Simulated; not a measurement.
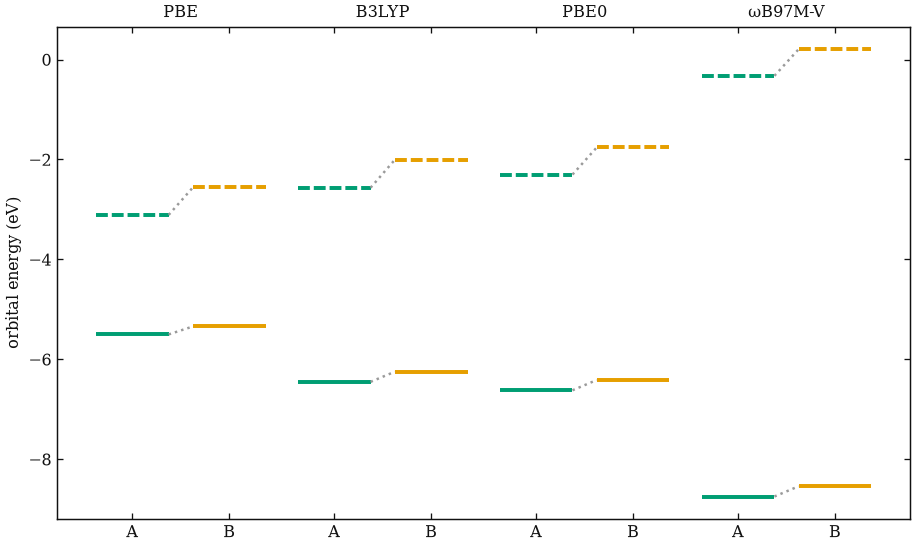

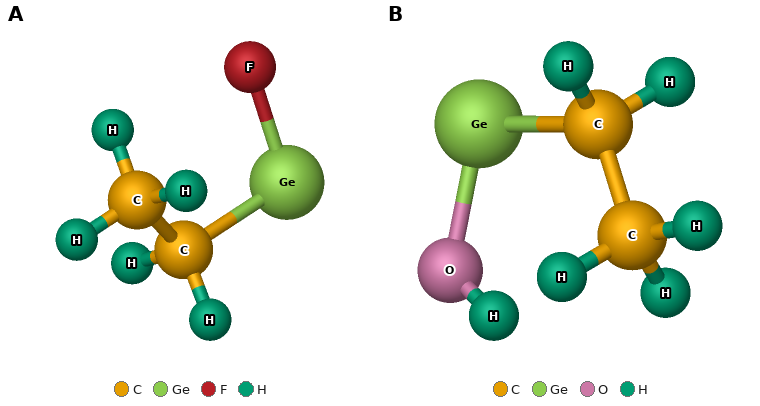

One change: A, C₂H₅FGe (SMILES C[CH2][Ge][F]), becomes B, C₂H₆GeO (SMILES C[CH2][Ge][OH]). F on Ge is replaced by OH. HOMO (solid) and LUMO (dashed) computed in def2-TZVPP at PBE0-D4/def2-TZVP geometries, both minima by their frequencies, gas phase. Empty levels above zero depend strongly on the basis.

Q: What does the change do to HOMO and LUMO?

A: PBE: the HOMO rises by 0.16 eV, the LUMO rises by 0.55 eV, and the separation goes from 2.39 to 2.78 eV. B3LYP: the HOMO rises by 0.20 eV, the LUMO rises by 0.56 eV, and the separation goes from 3.89 to 4.24 eV. PBE0: the HOMO rises by 0.21 eV, the LUMO rises by 0.54 eV, and the separation goes from 4.32 to 4.65 eV. ωB97M-V: the HOMO rises by 0.20 eV, the LUMO rises by 0.53 eV, and the separation goes from 8.42 to 8.75 eV.

Q: Do the functionals agree on the effect?

A: They agree on the direction for both levels; the HOMO shift lies between 0.16 and 0.21 eV and the LUMO shift between 0.53 and 0.56 eV, while the separations themselves differ by up to 6.0 eV between functionals.

Caveats: one conformer of each flexible molecule.
